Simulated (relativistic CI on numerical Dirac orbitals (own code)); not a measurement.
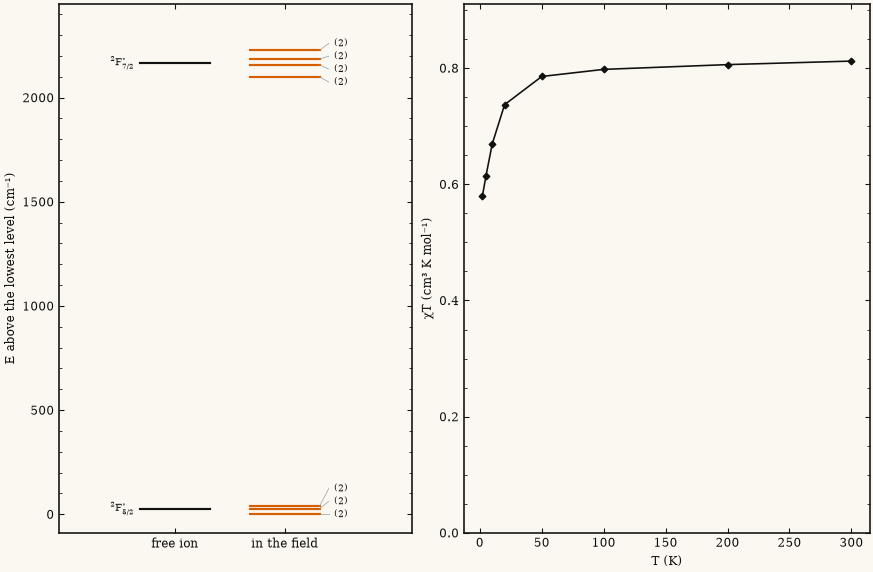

Levels and susceptibility of an f-shell ion of charge +3 in a field of D3h symmetry with B20 = 50, B40 = 10, B60 = 130, B66 = 480 cm⁻¹ (Wybourne parameters). Labels give the double-group representation and, in brackets, the degeneracy; the lowest 7 of 7 levels are drawn. The calculation used relativistic CI on Dirac orbitals, KLI exchange-only orbitals, Breit term, model QED, valence Slater integrals scaled by 0.8 (radial Dirac CI code). One open-shell configuration in a parametric field without covalency; powder susceptibility by Van Vleck's formula.

Which ion is it? Describe its ground state.

Answer. Ce³⁺, 4f. The free ion's lowest level is ²F°₅/₂. The ground level is a Kramers doublet, with total spin S = 0.50 and J = 2.51 (from expectation values); its principal g values, for an effective spin of 1/2, are 0.14, 0.14 and 4.21. The next level lies at 27 cm⁻¹. The field lowers the ground state by 25 cm⁻¹ against the free ion. χT is 0.579 cm³ K mol⁻¹ at 2 K, 0.786 at 50 K and 0.812 at 300 K, an effective moment of 2.55 μB at room temperature.
